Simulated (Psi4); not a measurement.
# Interaction calculation of SiH3OF2 (charge −1) (part 1 of 2)

System: SiH3OF2, charge −1.
Method: SAPT0-D3BJ/def2-SVPD, RHF (Psi4 1.11).

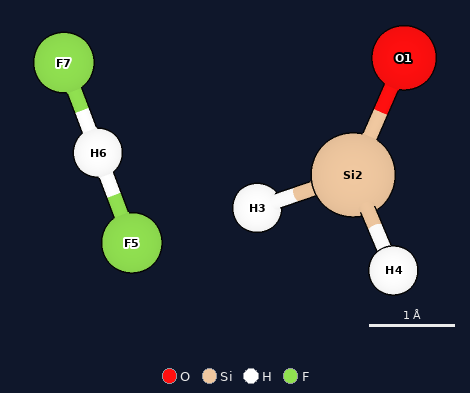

The structure (ball-and-stick view, seen at a tilt; atoms are numbered from 1 in the order of the input).

### Input (job.in)
```
memory 1600 MB

molecule {
  0 1
  O     -0.283200     0.413500     1.469520
  Si    -0.006700     0.009800     0.034920
  H      0.439900    -1.346000    -0.376180
  H     -0.150000     0.922700    -1.128280
  --
  -1 1
  F      3.353010     0.668100    -1.331930
  H      3.871660     0.521370    -0.323820
  F      4.390300     0.374640     0.684300
  symmetry c1
  no_reorient
  no_com
}

set basis def2-SVPD
set scf_type df
set freeze_core true

result, w = energy("sapt0-d3bj", return_wfn=True)
```

Hardware: 1 thread of Intel Xeon (Granite Rapids), 160 GiB of memory available, shared host.

Command:
```bash
psi4 -i job.in -o job.out -n 1
```

### Output
```
Psi4 1.11 release

   => Loading Basis Set <=

    Name: DEF2-SVPD
    Role: ORBITAL
    Keyword: BASIS

   => Loading Basis Set <=

    Name: DEF2-SVPD
    Role: ORBITAL
    Keyword: BASIS

  //>>>>>>>>>>>>>>>>>>>>>>>>>>>>>>>>>>>//
  //              Dimer HF             //
  //<<<<<<<<<<<<<<<<<<<<<<<<<<<<<<<<<<<//

   => Loading Basis Set <=

    Name: DEF2-SVPD
    Role: ORBITAL
    Keyword: BASIS

         ---------------------------------------------------------
                                   SCF
                              RHF Reference
                        1 Threads,   1525 MiB Core
         ---------------------------------------------------------

  ==> Geometry <==

    Molecular point group: c1
    Full point group: C1

    Geometry (in Angstrom), charge = -1, multiplicity = 1:

       Center              X                  Y                   Z               Mass
    ------------   -----------------  -----------------  -----------------  -----------------
         O           -0.283200000000     0.413500000000     1.469520000000    15.994914619570
         SI          -0.006700000000     0.009800000000     0.034920000000    27.976926534650
         H            0.439900000000    -1.346000000000    -0.376180000000     1.007825032230
         H           -0.150000000000     0.922700000000    -1.128280000000     1.007825032230
         F            3.353010000000     0.668100000000    -1.331930000000    18.998403162730
         H            3.871660000000     0.521370000000    -0.323820000000     1.007825032230
         F            4.390300000000     0.374640000000     0.684300000000    18.998403162730

  Running in c1 symmetry.

  Rotational constants: A =      0.20064  B =      0.02738  C =      0.02464 [cm^-1]
  Rotational constants: A =   6015.15140  B =    820.92076  C =    738.60290 [MHz]
  Nuclear repulsion =  136.708803702424149

  Charge       = -1
  Multiplicity = 1
  Electrons    = 44
  Nalpha       = 22
  Nbeta        = 22

  ==> Algorithm <==

  SCF Algorithm Type is DF.
  DIIS enabled.
  MOM disabled.
  Fractional occupation disabled.
  Guess Type is SAD.
  Energy threshold   = 1.00e-08
  Density threshold  = 1.00e-08
  Integral threshold = 1.00e-12

  ==> Primary Basis <==

  Basis Set: DEF2-SVPD
    Blend: DEF2-SVPD
    Number of shells: 49
    Number of basis functions: 117
    Number of Cartesian functions: 125
    Spherical Harmonics?: true
    Max angular momentum: 2

   => Loading Basis Set <=

    Name: (DEF2-SVPD AUX)
    Role: JKFIT
    Keyword: DF_BASIS_SCF

  ==> Integral Setup <==

  DFHelper Memory: AOs need 0.044 GiB; user supplied 1.118 GiB.
  SCF_SUBTYPE=INCORE selected. In-core MEM_DF algorithm will be used.
  Using in-core AOs.

  ==> MemDFJK: Density-Fitted J/K Matrices <==

    J tasked:                   Yes
    K tasked:                   Yes
    wK tasked:                   No
    Memory [MiB]:              1144
    Algorithm:                 Core
    Schwarz Cutoff:           1E-12
    Mask sparsity (%):       6.0048
    Fitting Condition:        1E-10

   => Auxiliary Basis Set <=

  Basis Set: (DEF2-SVPD AUX)
    Blend: DEF2-UNIVERSAL-JKFIT
    Number of shells: 131
    Number of basis functions: 413
    Number of Cartesian functions: 494
    Spherical Harmonics?: true
    Max angular momentum: 4

  Minimum eigenvalue in the overlap matrix is 6.8270663150E-04.
  Reciprocal condition number of the overlap matrix is 1.1183314050E-04.
    Using symmetric orthogonalization.

  ==> Pre-Iterations <==

  SCF Guess: Superposition of Atomic Densities via on-the-fly atomic UHF (no occupation information).

   -------------------------
    Irrep   Nso     Nmo
   -------------------------
     A        117     117
   -------------------------
    Total     117     117
   -------------------------

  ==> Iterations <==

                           Total Energy        Delta E     RMS |[F,P]|

   @DF-RHF iter SAD:  -562.41095982155196   -5.62411e+02   0.00000e+00
   @DF-RHF iter   1:  -563.90541799352138   -1.49446e+00   6.67462e-03 DIIS/ADIIS
   @DF-RHF iter   2:  -563.97843898585893   -7.30210e-02   5.86380e-03 DIIS/ADIIS
   @DF-RHF iter   3:  -564.15353158714447   -1.75093e-01   6.12544e-04 DIIS/ADIIS
   @DF-RHF iter   4:  -564.15550560677866   -1.97402e-03   1.83086e-04 DIIS/ADIIS
   @DF-RHF iter   5:  -564.15577539303570   -2.69786e-04   2.46004e-05 DIIS
   @DF-RHF iter   6:  -564.15578522430428   -9.83127e-06   7.32586e-06 DIIS
   @DF-RHF iter   7:  -564.15578666667091   -1.44237e-06   2.96059e-06 DIIS
   @DF-RHF iter   8:  -564.15578695767681   -2.91006e-07   1.14085e-06 DIIS
   @DF-RHF iter   9:  -564.15578698876152   -3.10847e-08   4.79239e-07 DIIS
   @DF-RHF iter  10:  -564.15578699227603   -3.51451e-09   6.84598e-08 DIIS
   @DF-RHF iter  11:  -564.15578699238893   -1.12891e-10   1.61893e-08 DIIS
   @DF-RHF iter  12:  -564.15578699239541   -6.48015e-12   4.63438e-09 DIIS
  Energy and wave function converged.

  ==> Post-Iterations <==

    Orbital Energies [Eh]
    ---------------------

    Doubly Occupied:

       1A    -68.698877     2A    -25.987944     3A    -25.974428
       4A    -20.392761     5A     -6.065086     6A     -4.177048
       7A     -4.174547     8A     -4.173254     9A     -1.258271
      10A     -1.207595    11A     -1.113909    12A     -0.575226
      13A     -0.492333    14A     -0.430572    15A     -0.407689
      16A     -0.359363    17A     -0.358307    18A     -0.340231
      19A     -0.328960    20A     -0.328852    21A     -0.323904
      22A     -0.311053

    Virtual:

      23A      0.156110    24A      0.206084    25A      0.224530
      26A      0.257600    27A      0.280768    28A      0.299930
      29A      0.308776    30A      0.323111    31A      0.330944
      32A      0.348603    33A      0.376123    34A      0.387338
      35A      0.392884    36A      0.416385    37A      0.423401
      38A      0.431039    39A      0.447435    40A      0.460651
      41A      0.488066    42A      0.492669    43A      0.504030
      44A      0.517197    45A      0.526422    46A      0.536099
      47A      0.554740    48A      0.602246    49A      0.616693
      50A      0.662214    51A      0.670565    52A      0.679807
      53A      0.691121    54A      0.767968    55A      0.792243
      56A      0.798351    57A      0.810631    58A      0.833321
      59A      0.856333    60A      0.875320    61A      0.921535
      62A      0.951460    63A      0.970021    64A      0.982801
      65A      0.994659    66A      1.023650    67A      1.049908
      68A      1.061104    69A      1.068078    70A      1.104437
      71A      1.115276    72A      1.124830    73A      1.139623
      74A      1.198470    75A      1.200348    76A      1.222471
      77A      1.274886    78A      1.325175    79A      1.415928
      80A      1.449012    81A      1.564216    82A      1.706052
      83A      1.789152    84A      1.794011    85A      1.946767
      86A      1.972847    87A      1.979120    88A      2.018694
      89A      2.049789    90A      2.062316    91A      2.081053
      92A      2.113027    93A      2.137712    94A      2.254936
      95A      2.320907    96A      2.490120    97A      2.609440
      98A      2.630853    99A      2.633655   100A      2.641071
     101A      2.892229   102A      2.965658   103A      3.376072
     104A      3.380522   105A      3.398967   106A      3.466277
     107A      3.901376   108A      3.993345   109A      4.005624
     110A      4.023030   111A      4.039624   112A      4.042138
     113A      4.053514   114A      4.156174   115A      4.162752
     116A      4.412563   117A      5.421643

    Final Occupation by Irrep:
              A
    DOCC [    22 ]
    NA   [    22 ]
    NB   [    22 ]

  @DF-RHF Final Energy:  -564.15578699239541

   => Energetics <=

    Nuclear Repulsion Energy =            136.7088037024241487
    One-Electron Energy =               -1066.7687599706462152
    Two-Electron Energy =                 365.9041692758265754
    Total Energy =                       -564.1557869923955195

Computation Completed

Properties will be evaluated at   0.000000,   0.000000,   0.000000 [a0]

Properties computed using the SCF density matrix

 Multipole Moments:

 ------------------------------------------------------------------------------------
     Multipole            Electronic (a.u.)      Nuclear  (a.u.)        Total (a.u.)
 ------------------------------------------------------------------------------------

 L = 1.  Multiply by 2.5417464519 to convert [e a0] to [Debye]
 Dipole X            :       -141.6967999          135.1002057           -6.5965943
 Dipole Y            :        -25.8364452           24.4302471           -1.4061982
 Dipole Z            :         -9.8268477            8.6702335           -1.1566142
 Magnitude           :                                                    6.8432599

 ------------------------------------------------------------------------------------

	total time  =          1 seconds =       0.02 minutes

  //>>>>>>>>>>>>>>>>>>>>>>>>>>>>>>>>>>>//
  //            Monomer A HF           //
  //<<<<<<<<<<<<<<<<<<<<<<<<<<<<<<<<<<<//

  ==> Geometry <==

    Molecular point group: c1
    Full point group: C1

    Geometry (in Angstrom), charge = 0, multiplicity = 1:

       Center              X                  Y                   Z               Mass
    ------------   -----------------  -----------------  -----------------  -----------------
         O           -0.283200000000     0.413500000000     1.469520000000    15.994914619570
         SI          -0.006700000000     0.009800000000     0.034920000000    27.976926534650
         H            0.439900000000    -1.346000000000    -0.376180000000     1.007825032230
         H           -0.150000000000     0.922700000000    -1.128280000000     1.007825032230
      Gh(F)           3.353010000000     0.668100000000    -1.331930000000    18.998403162730
      Gh(H)           3.871660000000     0.521370000000    -0.323820000000     1.007825032230
      Gh(F)           4.390300000000     0.374640000000     0.684300000000    18.998403162730

  Running in c1 symmetry.

  Rotational constants: A =      0.20064  B =      0.02738  C =      0.02464 [cm^-1]
  Rotational constants: A =   6015.15140  B =    820.92076  C =    738.60290 [MHz]
  Nuclear repulsion =   52.484789994440838

  Charge       = 0
  Multiplicity = 1
  Electrons    = 24
  Nalpha       = 12
  Nbeta        = 12

  ==> Iterations <==

                           Total Energy        Delta E     RMS |[F,P]|

   @DF-RHF iter SAD:  -363.98058499240119   -3.63981e+02   0.00000e+00
   @DF-RHF iter   1:  -364.62673882250522   -6.46154e-01   5.05063e-03 DIIS/ADIIS
   @DF-RHF iter   2:  -364.63405230181581   -7.31348e-03   5.22164e-03 DIIS/ADIIS
   @DF-RHF iter   3:  -364.78631560339977   -1.52263e-01   2.20840e-04 DIIS/ADIIS
   @DF-RHF iter   4:  -364.78699005271829   -6.74449e-04   4.33461e-05 DIIS
   @DF-RHF iter   5:  -364.78702547737527   -3.54247e-05   1.39839e-05 DIIS
   @DF-RHF iter   6:  -364.78703123796765   -5.76059e-06   5.75771e-06 DIIS
   @DF-RHF iter   7:  -364.78703243312691   -1.19516e-06   1.62829e-06 DIIS
   @DF-RHF iter   8:  -364.78703250785435   -7.47274e-08   2.00008e-07 DIIS
   @DF-RHF iter   9:  -364.78703250917306   -1.31871e-09   2.99656e-08 DIIS
   @DF-RHF iter  10:  -364.78703250919131   -1.82467e-11   5.88881e-09 DIIS
  Energy and wave function converged.

  ==> Post-Iterations <==

    Final Occupation by Irrep:
              A
    DOCC [    12 ]
    NA   [    12 ]
    NB   [    12 ]

  @DF-RHF Final Energy:  -364.78703250919131

   => Energetics <=

    Nuclear Repulsion Energy =             52.4847899944408383
    One-Electron Energy =                -609.8622849833873261
    Two-Electron Energy =                 192.5904624797552458
    Total Energy =                       -364.7870325091912491

Computation Completed

Properties will be evaluated at   0.000000,   0.000000,   0.000000 [a0]

Properties computed using the SCF density matrix

 Multipole Moments:

 ------------------------------------------------------------------------------------
     Multipole            Electronic (a.u.)      Nuclear  (a.u.)        Total (a.u.)
 ------------------------------------------------------------------------------------
```

Timing: the Psi4 run behind this (7 atoms in its input) took 5.1 s of wall time on one thread of Intel Xeon 6975P-C (Granite Rapids). The machine was shared with other jobs.
